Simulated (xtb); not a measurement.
## Run report: SiNH$_{4}$F, polarizability calculation

SiNH$_{4}$F, SMILES N[SiH2]F, computed with PTB (xtb 6.7.1 later snapshot).

The geometry comes from this level: PBE0-D4/def2-TZVP.

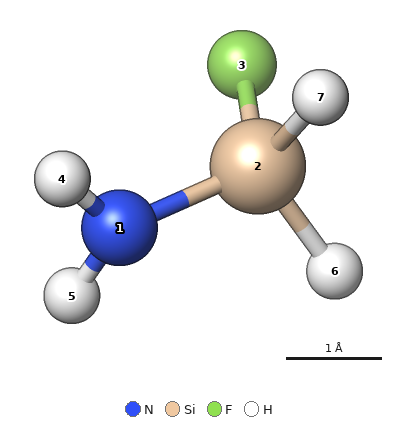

**Figure 1.** The input geometry (ball-and-stick view, seen at a tilt; atoms are numbered from 1 in the order of the input). Bond lengths as drawn: F–Si 1.60 Å, H–N 1.01 Å, H–Si 1.48 Å and N–Si 1.70 Å.

Summary

| quantity | value |
| --- | --- |
| outcome | converged |
| electrons treated | 20 |
| HOMO | −10.12 eV |
| LUMO | 3.92 eV |
| dipole moment | 1.79 D |
| hardware | 1 thread of Arm Neoverse V1, 24 GiB of memory available, shared host |
| peak memory | 0.072 GiB |

Input file (mol.xyz)
```
7

N     -0.761500     0.339000    -0.625200
Si     0.531100    -0.115700     0.373400
F      0.515100    -1.653900     0.829800
H     -0.786600     0.105100    -1.603600
H     -1.682200     0.513500    -0.258400
H      0.455900     0.676200     1.620700
H      1.789400     0.068000    -0.382300
```

Launched with:
```bash
xtb mol.xyz --alpha --ptb -P 1 | tee xtb.out
```

Log
```
* xtb version 6.7.1
   ID    Z sym.   atoms
    1    7 N      1
    2   14 Si     2
    3    9 F      3
    4    1 H      4-7

           -------------------------------------------------
          |                Calculation Setup                |
           -------------------------------------------------

          program call               : xtb mol.xyz --alpha --ptb -P 1
          coordinate file            : mol.xyz
          omp threads                :                     1

           -------------------------------------------------
          |                      P T B                      |
           -------------------------------------------------

                              @@@ @

          ...................................................
          :                      SETUP                      :
          :.................................................:
          :  # atomic orbitals                  59          :
          :  # shells                           27          :
          :  # electrons                        20          :
          :  # open shells                       0          :
          :  max. iterations                     2          :
          :  Hamiltonian                       PTB          :
          :  PC potential                    false          :
          :  electronic temp.          300.0000000     K    :
          :  -> integral cutoff          0.2500000E+02      :
          :  verbosity level                     2          :
          ...................................................

          --- Calculation progress: ---
              1st iteration...
              2nd iteration...
          --- Two-step SCF done. ---

           -------------------------------------------------
          |                Property Printout                |
           -------------------------------------------------

    * Orbital Energies and Occupations

         #    Occupation            Energy/Eh            Energy/eV
      -------------------------------------------------------------
         1        2.0000           -1.3160968             -35.8128
         2        2.0000           -0.9593965             -26.1065
         3        2.0000           -0.7572298             -20.6053
         4        2.0000           -0.5913784             -16.0922
         5        2.0000           -0.5763431             -15.6831
         6        2.0000           -0.5639696             -15.3464
         7        2.0000           -0.5481792             -14.9167
         8        2.0000           -0.4499244             -12.2431
         9        2.0000           -0.3804139             -10.3516
        10        2.0000           -0.3720570             -10.1242 (HOMO)
        11                          0.1441741               3.9232 (LUMO)
        12                          0.2016218               5.4864
        13                          0.2100396               5.7155
        14                          0.2983546               8.1186
        15                          0.3258795               8.8676
        16                          0.3445627               9.3760
        17                          0.4014232              10.9233
        18                          0.4592953              12.4981
        19                          0.4693689              12.7722
        20                          0.5127825              13.9535
        21                          0.5865449              15.9607
       ...                                ...                  ...
        59                         97.9473464            2665.2830
      -------------------------------------------------------------
                  HL-Gap            0.5162312 Eh           14.0474 eV
             Fermi-level            0.0000000 Eh            0.0000 eV

    * Atomic partial charges (q)     Shell populations (p)
    ------------------------------------------------------------------------------------
      #  sym   q                     1          2          3          4          5
    ------------------------------------------------------------------------------------
      1  N    -0.27405               0.77207    0.32884    2.87524    1.23767    0.06022
      2  Si    0.71589               0.58979    0.15897    1.54582    0.34984    0.63969
      3  F    -0.35393               1.33029    0.48567    3.96817    1.55531    0.01450
      4  H     0.03454               0.60394    0.10433    0.25720
      5  H     0.03462               0.60382    0.10434    0.25722
      6  H    -0.07848               0.78265    0.24137    0.05445
      7  H    -0.07859               0.78272    0.24143    0.05443
    ------------------------------------------------------------------------------------
      total:   0.00000

Wiberg/Mayer (AO) data.
largest (>0.10) Wiberg bond orders for each atom

 ---------------------------------------------------------------------------
     #   Z sym  total        # sym  WBO       # sym  WBO       # sym  WBO
 ---------------------------------------------------------------------------
     1   7      3.143 --     4      1.068     5      1.068     2      0.985
     2  14      3.822 --     1      0.985     3      0.944     6      0.940
                             7      0.940
     3   9      1.033 --     2      0.944
     4   1      1.118 --     1      1.068
     5   1      1.118 --     1      1.068
     6   1      1.023 --     2      0.940
     7   1      1.023 --     2      0.940
 ---------------------------------------------------------------------------

Topologies differ in total number of bonds
Writing topology from bond orders to xtbtopo.mol

 --------------------------------------
    Molecular dipole moment (a.u.)
    X        Y        Z
 --------------------------------------
   -0.4528   0.3510  -0.4082
 --------------------------------------
    Total dipole moment (a.u. / Debye):
    0.7034   1.7880

 --------------------------------------
    Molecular quadrupole tensor: (a.u.)
         X         Y         Z
    X    2.8256
    Y    1.7646   -4.6905
    Z   -1.7832    6.6848    1.8648

 --------------------------------------
    Numerical polarizability tensor: (a.u.)
         X         Y         Z
    X   28.6166   -1.1024    1.3872
    Y   -1.1024   24.6988   -0.0312
    Z    1.3872   -0.0312   27.9811
 --------------------------------------
    Total isotropic dipole polarizability (a.u. / Å³):
   27.0988   4.0156

------------------------------------------------------------------------
------------------------------------------------------------------------
 total:
 *  cpu-time:     0 d,  0 h,  0 min,  0.018 sec
 * ratio c/w:     0.999 speedup
 SCF:
 *  cpu-time:     0 d,  0 h,  0 min,  0.016 sec
 * ratio c/w:     0.998 speedup
```

Standard error
```
normal termination of xtb
```
